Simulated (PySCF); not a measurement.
System: C2H6B2N4 (SMILES N#C[B-]1(C#N)[NH2+][BH2-][NH2+]1).

```xyz
14

N     1.3201    2.8452    0.0005
C     1.0426    1.7338    0.0508
B     0.6417    0.2338    0.1134
C     1.8473   -0.6812    0.4656
N     2.7249   -1.3718    0.7256
N    -0.1262   -0.2443   -1.1826
B    -1.4035   -0.5113   -0.2541
N    -0.6071   -0.0225    1.0470
H    -0.2575    0.4652   -1.8944
H     0.2539   -1.0702   -1.6307
H    -1.6716   -1.6623   -0.1978
H    -2.2988    0.2153   -0.5189
H    -0.4771   -0.7327    1.7584
H    -0.9892    0.8025    1.4950
```

Geometry: GFN2-xTB.

Method: PBE0/pcSseg-1, SCF density, gas phase, non-relativistic in PySCF 2.14.0.

### Predict the electron density and electron localisation function between the atoms.

C–N (1.15 Å): ρ at the midpoint is about 3.6 e/Å³; the ELF peaks at about 0.85 between the atoms; a multiple bond.
C–B (1.55 Å): ρ at the midpoint is about 1.4 e/Å³; the ELF peaks at about 1 between the atoms; localised, covalent bonding.
B–H (1.18 Å): ρ at the midpoint is about 1.3 e/Å³; the ELF climbs to about 1 towards the hydrogen, as it does in any bond to H: an ordinary covalent bond to hydrogen.

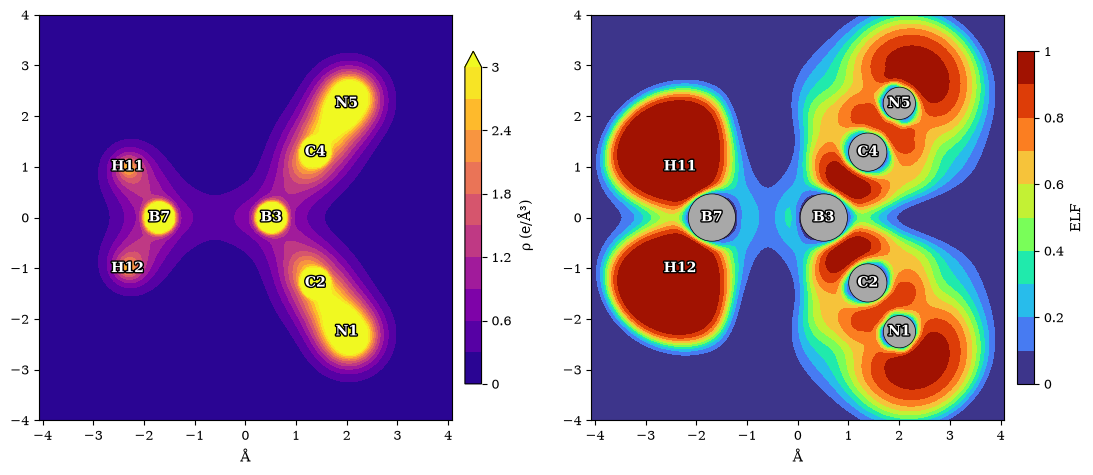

Computed electron density and electron localisation function on the plane of atoms C2, B3 and C4, in this order. Grey discs cover the atomic cores in the ELF map. 

Timing: the PBE0/pcSseg-1 NMR shielding run behind this (14 atoms in its input) needed 15 s of wall time on one thread of AMD EPYC 9R45, with a peak memory of 0.74 GiB. The host was shared with other jobs.
